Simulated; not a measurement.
## Run report: EuSb, single-point calculation

The run: single-point calculation of EuSb (Pm-3m, 2 atoms in the cell). Method and program: DFT PBE, scalar-relativistic, plane waves, PAW, spin-polarised.

The structure was built on a prototype by a generator; it need not be a known phase. It belongs to a series of runs on one base structure; here: volume 30.507 Å³/atom. Figures and captions count atoms from 1; the log counts them from 0 in places.

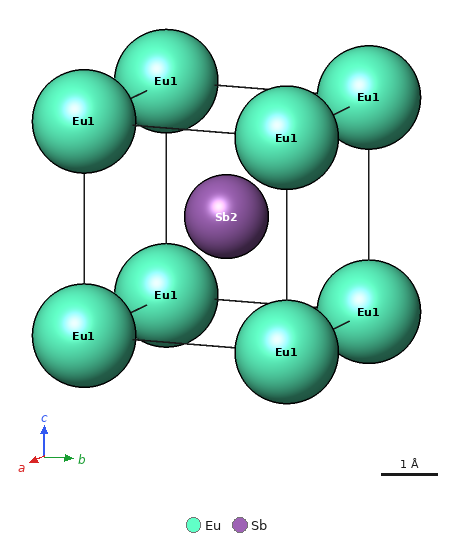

The structure as given in the input (spheres-only view of the cell of the calculation, seen slightly off an axis; atoms are numbered from 1 in the order of the input). An atom can appear more than once, as a periodic image.

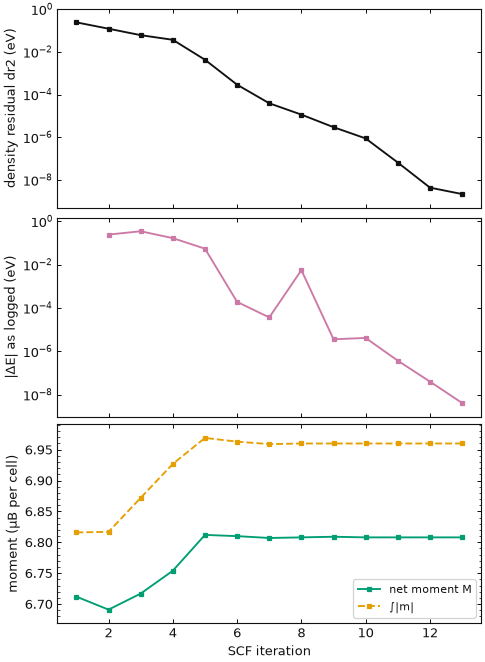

Convergence of the self-consistent field: density residual dr2, size of the energy change and magnetic moment against the SCF iteration. The residual falls at every step. The net moment goes from 6.7 to 6.8 μB per cell.

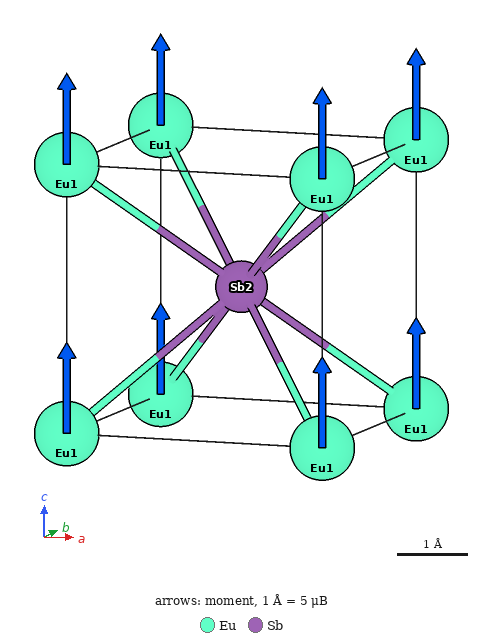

Magnetic moments of the sites as blue arrows (ball-and-stick view of the cell of the calculation, seen slightly off an axis; atoms are numbered from 1 in the order of the input); small moments hardly show. The run is collinear, so the axis drawn is arbitrary. Site moments: Eu1 (6.76 μB); Sb2 (−0.07 μB). They are counted near the atoms and needn't add up to the moment of the cell.

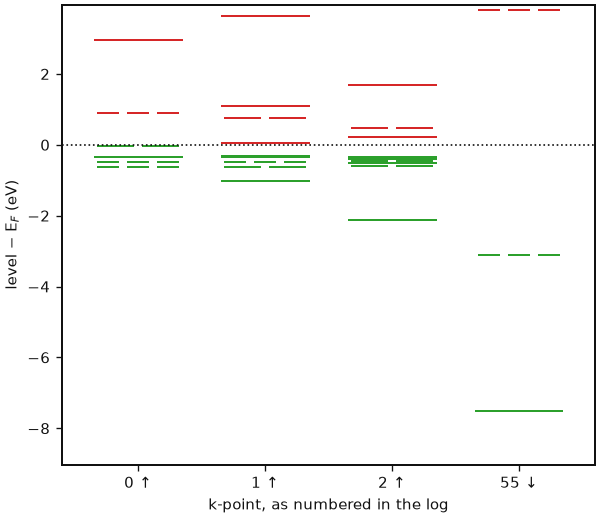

Kohn–Sham levels near the Fermi level (dotted) at the few k-points that the log prints; levels within 0.02 eV of each other stand side by side. The system is metallic on the full mesh.

The input and output of the run follow.

### The input
```yaml
crystal:
  lattice:
    - [3.9368130233, 0.0, 0.0]
    - [0.0, 3.9368130233, 0.0]
    - [0.0, 0.0, 3.9368130233]
  atoms:
    - { symbol: Eu, position: [0.0, 0.0, 0.0], spin: 7.44 }
    - { symbol: Sb, position: [0.5, 0.5, 0.5] }
basis:
  ecutwfc: 420
  ecutrho_ratio: 4
kpoints:
  mp_grid: { grid: [10, 10, 10] }
hamiltonian:
  xc: pbe
scf:
  occupations: { method: gaussian, width: 0.05 }
output:
  forces: true
  stress: true
  eigenvalues: true
  populations: true
magnetization:
  spin_polarized: true
```

Command:
```bash
dft run input.yaml --threads 2 --pin off --max-ram 2662MiB --backend cpu --events-out ev --progress --plain --runs-dir out
```

### The program's output
```
Warning: where an SCF of this run starts from atoms to list the orders of its open shells, Eu (site 0, from 0) starts with 6.32 μB on its 4f shell and 0.68 μB on its 5d shell, in the place of the 7.44 μB that the deck gives it: its open shells can hold no more by Hund's first rule. To start from spheres of the given moment, type scf.initial_density.shell_occupations: []
Eu: projections on atomic orbitals take those of the free atom [Kr 4d10] 4f7 5s2 5p6 5d0 6s2, of charge +0.00 (hamiltonian.pseudopotentials.projection_atoms); the dataset's partial waves leave at most 1.0e-3 of an orbital's norm unspanned inside its sphere
Engine: dft, aarch64-unknown-linux-gnu
Pseudopotentials: kind: paw
Pseudopotential: Eu, paw, valence charge 17, recommended cutoff 420 eV (normal), Eu.paw
Pseudopotential: Sb, paw, valence charge 15, recommended cutoff 420 eV (normal), Sb.paw
Functional definition: PBE
  parameter kappa = 0.804
  parameter beta = 0.06672455060314922
  exchange = pbe_x(kappa = kappa, mu = beta*pi^2/3)
  correlation = pbe_c(beta = beta)
Crystal: 2 atoms, lattice volume = 61.015 Å³
Basis set: ecut = 420 eV, 1213 PW (Γ), exchange–correlation on 54×54×54 points (8 copies of the dense FFT grid, shifted against one another)
Bands: 24, of which v1, the nominal top of the filled ones, is band 16 counted from 1 (15 counted from 0)
Symmetry: 48 space group operations
Space group: Pm-3m (ITA 221), of the structure as read, at distance tolerance 3.9e-5 Å
Magnetic group: BNS 221.92 (UNI 1594), of the structure as read, at distance tolerance 3.9e-5 Å
k-points: 56 of 1000
Non-local potential: Eu, projectors of the file, l = 0: 3, l = 1: 2, l = 2: 2, l = 3: 3
Non-local potential: Sb, projectors of the file, l = 0: 2, l = 1: 2, l = 2: 2, l = 3: 2
PAW form: soft (Blöchl's): semilocal exchange-correlation on the pseudo side does not see the compensation charge
PAW one-centre angular grid: Eu, 590 points (default); XC on 64 Gauss nodes
PAW one-centre angular grid: Sb, 590 points (default); XC on 64 Gauss nodes
Initial density: superposition of atomic densities (chi_scale 0.1, normalization cell)
Starting moments: Σ|m| = 7.44 μB on 1 of 2 sites
Initial wavefunctions: pseudopotential atomic-orbital guess
Functional: x = pbe(κ = 0.804, μ = 0.2195149727645171), c = pbe(β = 0.06672455060314922)
iter 1 solved again at ethr=7.56e-4 eV; its pass at ethr=3.10e-3 eV (dr2=2.42e-1 eV) is discarded
SCF iter   1: F=—  HF=-15251.915227 eV  |F-HF|=—  |Δ(HF+E_count)|=         —  Δρ=3.24e-2 (↑3.24e-2 ↓1.74e-2)  dr2=2.42e-1  dr2_m=3.11e-1  M=6.712 μB ∫|m|=6.816 μB  β_m=0.30  ethr=7.56e-4  ⟨swp⟩=1.0  Hψ=15213  notcnv=0
Mixer restart at iter 1: flushing history
preconditioner: auto → Kerker (q_TF=auto, 2.450 Å⁻¹)  [metal: Δε(μ)=0.013 eV  Ē_g=8.561 eV  σ=0.050 eV  W_gap=0.15  n_scr=18 (ndim 8)  ℏωp=19.6 eV  f_vac=0.000  D(μ)=4.10/eV (n_scr^D=32)]
spin=Collinear: Kerker preconditioning applied to the charge; magnetization (m = ρ↑ − ρ↓) channel mixes plain (no charge-response kernel on spin).
SCF iter   2: F=—  HF=-15252.159299 eV  |F-HF|=—  |Δ(HF+E_count)|=   2.44e-1  Δρ=2.14e-2 (↑2.14e-2 ↓1.25e-2)  dr2=1.22e-1  dr2_m=1.40e-1  M=6.691 μB ∫|m|=6.817 μB  β_m=0.52  ethr=7.56e-4  ⟨swp⟩=2.8  Hψ=4680  notcnv=0
SCF iter   3: F=—  HF=-15252.506087 eV  |F-HF|=—  |Δ(HF+E_count)|=   3.47e-1  Δρ=1.22e-2 (↑1.22e-2 ↓3.55e-3)  dr2=6.08e-2  dr2_m=2.80e-2  M=6.717 μB ∫|m|=6.872 μB  β_m=0.65  ethr=3.80e-4  ⟨swp⟩=2.5  Hψ=5654  notcnv=0  defer=10
SCF iter   4: F=—  HF=-15252.672589 eV  |F-HF|=—  |Δ(HF+E_count)|=   1.67e-1  Δρ=6.00e-3 (↑6.00e-3 ↓1.86e-3)  dr2=3.68e-2  dr2_m=3.51e-3  M=6.754 μB ∫|m|=6.927 μB  β_m=0.82  ethr=1.90e-4  ⟨swp⟩=3.1  Hψ=6040  notcnv=0  defer=10
SCF iter   5: F=—  HF=-15252.727164 eV  |F-HF|=—  |Δ(HF+E_count)|=   5.46e-2  Δρ=1.56e-3 (↑1.56e-3 ↓8.08e-4)  dr2=4.28e-3  dr2_m=3.45e-4  M=6.812 μB ∫|m|=6.969 μB  β_m=0.87  ethr=1.15e-4  ⟨swp⟩=3.4  Hψ=6713  notcnv=0  defer=14
SCF iter   6: F=—  HF=-15252.727356 eV  |F-HF|=—  |Δ(HF+E_count)|=   1.91e-4  Δρ=3.27e-4 (↑3.12e-4 ↓3.27e-4)  dr2=2.90e-4  dr2_m=6.75e-6  M=6.810 μB ∫|m|=6.963 μB  β_m=0.94  ethr=1.34e-5  ⟨swp⟩=2.3  Hψ=4821  notcnv=0  defer=14
SCF iter   7: F=—  HF=-15252.727392 eV  |F-HF|=—  |Δ(HF+E_count)|=   3.67e-5  Δρ=1.39e-4 (↑1.39e-4 ↓9.72e-5)  dr2=3.91e-5  dr2_m=1.59e-6  M=6.807 μB ∫|m|=6.959 μB  β_m=0.97  ethr=9.05e-7  ⟨swp⟩=2.5  Hψ=4200  notcnv=0  defer=14
SCF iter   8: F=—  HF=-15252.721812 eV  |F-HF|=—  |Δ(HF+E_count)|=   5.58e-3  Δρ=6.35e-5 (↑6.35e-5 ↓4.74e-5)  dr2=1.15e-5  dr2_m=2.65e-7  M=6.808 μB ∫|m|=6.960 μB  β_m=0.98  ethr=1.22e-7  ⟨swp⟩=2.0  Hψ=4486  notcnv=0  defer=14
SCF iter   9: F=—  HF=-15252.721808 eV  |F-HF|=—  |Δ(HF+E_count)|=   3.61e-6  Δρ=8.04e-5 (↑8.04e-5 ↓6.96e-6)  dr2=2.97e-6  dr2_m=9.63e-7  M=6.809 μB ∫|m|=6.960 μB  β_m=0.99  ethr=3.58e-8  ⟨swp⟩=2.0  Hψ=3807  notcnv=0  defer=14
SCF iter  10: F=—  HF=-15252.721812 eV  |F-HF|=—  |Δ(HF+E_count)|=   4.15e-6  Δρ=4.01e-5 (↑4.01e-5 ↓5.46e-6)  dr2=8.80e-7  dr2_m=2.36e-7  M=6.808 μB ∫|m|=6.960 μB  β_m=0.75  ethr=9.28e-9  ⟨swp⟩=2.3  Hψ=4548  notcnv=0  defer=14
SCF iter  11: F=—  HF=-15252.721813 eV  |F-HF|=—  |Δ(HF+E_count)|=   3.70e-7  Δρ=1.06e-5 (↑1.06e-5 ↓2.46e-6)  dr2=6.53e-8  dr2_m=1.70e-8  M=6.808 μB ∫|m|=6.960 μB  β_m=0.88  ethr=2.75e-9  ⟨swp⟩=2.0  Hψ=4455  notcnv=0  defer=14
SCF iter  12: F=—  HF=-15252.721813 eV  |F-HF|=—  |Δ(HF+E_count)|=   4.02e-8  Δρ=2.77e-6 (↑2.77e-6 ↓7.47e-7)  dr2=4.36e-9  dr2_m=1.18e-9  M=6.808 μB ∫|m|=6.960 μB  β_m=0.94  ethr=2.04e-10  ⟨swp⟩=2.0  Hψ=4481  notcnv=0  defer=14
SCF iter  13: F=-15252.721813 eV  HF=-15252.721813 eV  |F-HF|=2.27e-9  |Δ(HF+E_count)|=   4.15e-9  Δρ=1.90e-6 (↑1.90e-6 ↓1.52e-7)  dr2=2.18e-9  dr2_m=5.06e-10  M=6.808 μB ∫|m|=6.960 μB  ethr=1.36e-11  ⟨swp⟩=2.7  Hψ=8784  notcnv=0
SCF 1 converged in 13 iterations: F = -15252.721813 eV  dr2 = 2.18e-9
  greatest PAW one-centre occupation: 1.000 electrons in one spin orbital (limit 2), on the Eu atom at site 0 (counted from 0), in its partial waves of l = 0
the search or the solves at the SCF's close seem to have found levels that the self-consistency loop had missed (the run counts 1). By its estimate they hold under 1e-12 electrons; where the run keeps them, the occupations were computed again with them
SCF converged after 13 iterations
Magnetization: 6.8082 μB (19.4041 up, 12.5959 down)
Absolute magnetization: 6.9607 μB (∫|ρ↑−ρ↓|, with the PAW one-centre terms)
Spin contamination: 0.0921 ħ² per cell (⟨S²⟩ above its minimum at these occupations)
Per-site moments (μB) at R_I (Å): [(6.762619218816676, 1.406369286352478), (-0.06698770697486839, 1.406369286352478)]
Free energy (F): -15252.721813 eV
Harris-Foulkes:  -15252.721813 eV  (|F-HF|=2.27e-9)
Internal energy: -15252.718072 eV  (E = F + TS)
E sigma→0 (E₀):  -15252.719942 eV
Entropy (-TS):   -0.003741 eV (-1.870 meV/atom)
Fermi energy:    11.283680 eV
--- Per-component energies (eV) ---
  E_band       = -145.477215
  E_kinetic    = 561.654250
  E_local      = -3380.114307  (includes V_loc(G=0)·N_el)
  E_nonlocal   = 830.758240
  E_hartree    = 1428.968697
  E_xc         = -317.622731
  E_vxc        = -301.694752  (∫ρ·V_xc dr)
  E_paw        = -10961.252509  (= ΣΔE_a)
  E_vpaw       = -714.015872  (= ΣTr[D̂ρ^β])
  E_aug_tail   = -0.000002  (compensation charges beyond the density's cutoff)
  E_ewald      = -3415.109711
  E_smearing   = -0.003741  (= −TS)
  E_closure    = -0.000000  (closes the sum)
  Σ components = -15252.721813   (vs F -15252.721813, Δ=0.00e0)
--- Forces (eV/Å), atoms counted from 1 ---
  atom   1  Eu    -0.00000000     0.00000000     0.00000000
  atom   2  Sb     0.00000000    -0.00000000    -0.00000000
  max |Σ_I F_I| component: 6.88e-29 eV/Å
--- Stress (GPa, compression-positive) ---
        0.000629       0.000000      -0.000000
        0.000000       0.000629       0.000000
        0.000000       0.000000       0.000629
  P = ⅓ Tr σ = 0.0006 GPa (0.006 kbar)
--- Band table (eV; the first three rows and the last of 112) ---
  k-point 0 ↑: bands = ["-30.1235", "-16.9453", "-16.9453", "-16.9453", "-16.9416", "-16.9416", "-8.7781", "-8.7781", "-8.7781", "1.3510", "10.6513", "10.6513", "10.6513", "10.8102", "10.8102", "10.8102", "10.9490", "11.2585", "11.2585", "12.1745", "12.1745", "12.1745", "14.2557", "15.2944"]
  k-point 1 ↑: bands = ["-30.1225", "-16.9457", "-16.9457", "-16.9452", "-16.9416", "-16.9404", "-8.8031", "-8.7754", "-8.7754", "1.4425", "10.2746", "10.6584", "10.6584", "10.7959", "10.8132", "10.8132", "10.9470", "10.9786", "11.3264", "12.0521", "12.0521", "12.3699", "14.9113", "15.3180"]
  k-point 2 ↑: bands = ["-30.1200", "-16.9468", "-16.9468", "-16.9452", "-16.9414", "-16.9371", "-8.8675", "-8.7684", "-8.7684", "1.7002", "9.1642", "10.6810", "10.6810", "10.7698", "10.8211", "10.8211", "10.8779", "10.9418", "11.5027", "11.7600", "11.7600", "12.9782", "15.3812", "15.8528"]
  k-point 55 ↓: bands = ["-27.0483", "-16.9662", "-16.9662", "-16.9662", "-16.9348", "-16.9348", "-6.6999", "-6.6999", "-6.6999", "3.7619", "8.1806", "8.1806", "8.1806", "15.0789", "15.0789", "15.0789", "15.5481", "15.6280", "15.6280", "15.6280", "15.9566", "15.9566", "15.9566", "18.3405"]
--- Löwdin populations: 2 sites ---
  site symbol       q [e]    m [muB]
     0     Eu     16.9636     6.9216
     1     Sb     14.9962    -0.1189
  spilling = 0.001258 (of n_electrons = 32.000000)
```

### File populations.tsv
```
# site	symbol	l	j	q_up	q_dn
# orbitals = lowdin
# n_electrons = 32.000000
# spilling = 0.001258
# projection_atom_Eu: [Kr 4d10] 4f7 5s2 5p6 5d0 6s2
0	Eu	0_5S	-	0.973925	0.977468
0	Eu	0_6S	-	0.250599	0.223044
0	Eu	1_5P	-	2.989762	2.985414
0	Eu	2_5D	-	0.946370	0.803563
0	Eu	3_4F	-	6.781927	0.031520
1	Sb	0_5S	-	0.762595	0.771046
1	Sb	1_5P	-	1.679059	1.789772
1	Sb	2_4D	-	4.996992	4.996695
```

### Summary

| quantity | value |
| --- | --- |
| outcome | converged |
| space group (tolerance 0.01 Å) | Pm-3m (221) |
| electrons treated | 32 |
| free energy | −15252.7218 eV |
| Fermi energy | 11.284 eV |
| gap on the k-point mesh | none (metallic) |
| net moment of the cell | 6.81 μB |
| integrated absolute moment | 6.96 μB |
| pressure | 0.00 GPa |
| largest force (length of the vector) | under 0.001 eV/Å |
| hardware | 2 threads of Arm Neoverse V2, 24 GiB of memory available, shared host |
| wall time | 8.1 s (CPU time 15 s) |
| peak memory | 0.46 GiB |
